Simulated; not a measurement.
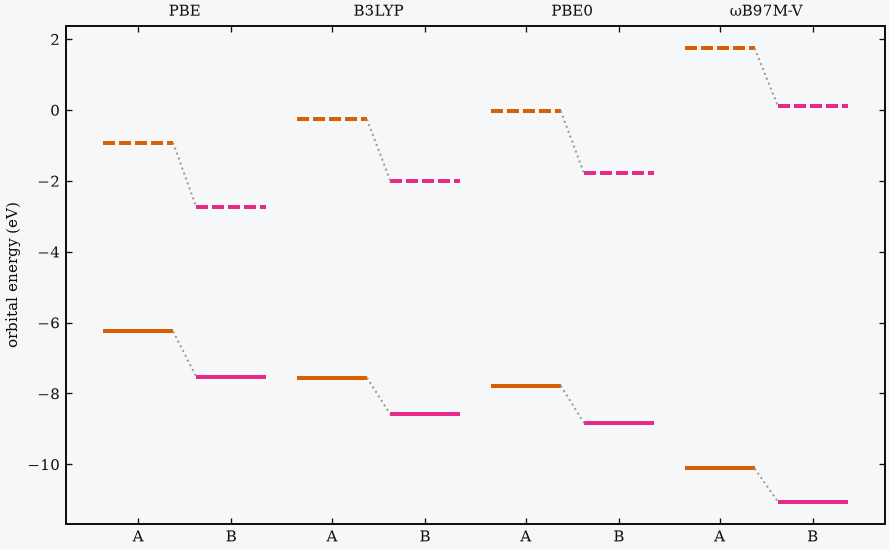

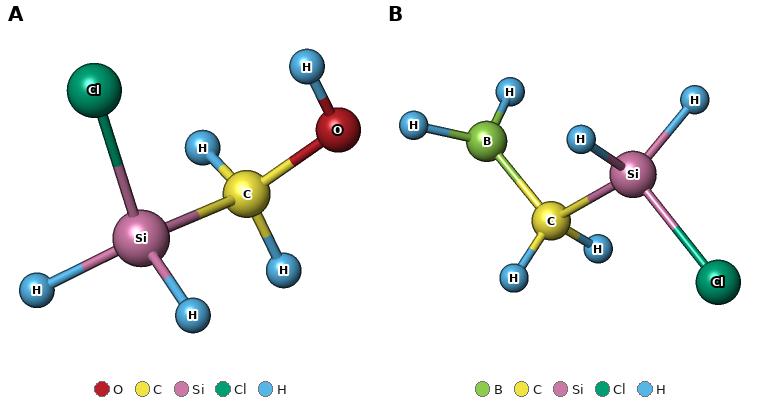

One change: A, CH₅ClOSi (SMILES OC[SiH2]Cl), becomes B, CH₆BClSi (SMILES BC[SiH2]Cl). OH on C is replaced by BH₂. HOMO (solid) and LUMO (dashed) computed in def2-TZVPP at PBE0-D4/def2-TZVP geometries, both minima by their frequencies, gas phase. Empty levels above zero depend strongly on the basis.

What does the change do to HOMO and LUMO?

Answer. PBE: the HOMO falls by 1.29 eV, the LUMO falls by 1.83 eV, and the separation goes from 5.33 to 4.79 eV. B3LYP: the HOMO falls by 1.03 eV, the LUMO falls by 1.74 eV, and the separation goes from 7.30 to 6.59 eV. PBE0: the HOMO falls by 1.06 eV, the LUMO falls by 1.76 eV, and the separation goes from 7.76 to 7.05 eV. ωB97M-V: the HOMO falls by 0.93 eV, the LUMO falls by 1.62 eV, and the separation goes from 11.86 to 11.17 eV.

Do the functionals agree on the effect?

Answer. They agree on the direction for both levels; the HOMO shift lies between −1.29 and −0.93 eV and the LUMO shift between −1.83 and −1.62 eV, while the separations themselves differ by up to 6.5 eV between functionals.

Note: one conformer of each flexible molecule.
